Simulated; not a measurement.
This input was run:

```
crystal:
  lattice:
    - [0.0, 0.0, 3.644924]
    - [3.898269, -2.586546, 1.822462]
    - [3.898269, 2.586546, -1.822462]
  atoms:
    - { symbol: Si, position: [0.7898, 0.7102, 0.2898] }
    - { symbol: Si, position: [0.2102, 0.2898, 0.7102] }
    - { symbol: Ta, position: [0.5, 0.71145, 0.71145] }
    - { symbol: Ta, position: [0.5, 0.28855, 0.28855] }
    - { symbol: Cr, position: [0.0, 0.0, 0.0] }
  symmetry: { tolerance: 0.0003 }
kpoints:
  mp_grid: { grid: [11, 7, 7], shift: [0, 0, 0] }
  band_path:
    path:
      - [0.0, 0.0, 0.0]
      - [-0.5, -0.5, 0.0]
      - [-0.5, -0.25, -0.25]
      - [0.0, 0.0, -0.5]
      - [0.0, 0.0, 0.0]
      - [-0.5, 0.0, 0.0]
      - [-0.5, -0.25, -0.25]
    npoints: 8
magnetization:
  spin_polarized: false
scf:
  occupations: { method: fermi_dirac }
  lower_state_search: "off"
  max_iter: 200
hamiltonian:
  pseudopotentials: { kind: paw }
  xc: pbe
basis:
  ecutwfc: 420
  fft_grid_basis: typed
output:
  forces: true
  stress: true
  eigenvalues: true
  bader: true
  populations: true
  elf: true
  write_potential: true
  volumetric_format: npy
  dos:
    e_range: [-12, 8]
    de: 0.05
    projected: { site_lists: { Cr: [Cr], Si: [Si], Ta: [Ta] } }
checkpoint:
  read: saved_state
```

What does the calculation give for the electronic structure? The path is Γ–R–W–S–Γ–T–W.

A metal: bands cross the Fermi level along this path. The last band that the electron count would fill rises to 0.39 eV above the Fermi level between S and Γ, leaving holes there, and the next band dips to 0.07 eV below it between W and S, holding electrons: an overlap of 0.46 eV. At Γ the nearest levels lie 1.04 eV below and 0.39 eV above the Fermi level. The density of states at the Fermi level is about 4.2 per eV and cell (mean within 0.25 eV), or 0.85 per atom.

The run has no spin polarisation, so a magnetic state may lie lower. The structure was built from a prototype or by substitution, so it need not be a known phase. The atoms aren't at rest in this cell (largest force 2.4 eV/Å), so the relaxed material can differ. Spin-orbit coupling is left out, which matters for Ta.

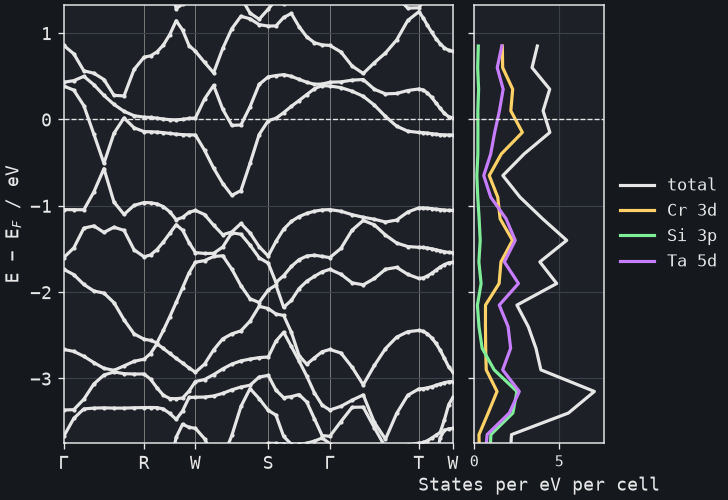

Band structure and density of states. Energies are counted from the Fermi level. The path runs straight from each named point to the next. The partial curves are projected on Löwdin-orthogonalised atomic shells.

The calculation behind this (5 atoms in its input) took 2.6 min of wall time on one thread (processor not recorded). The program was a development build.
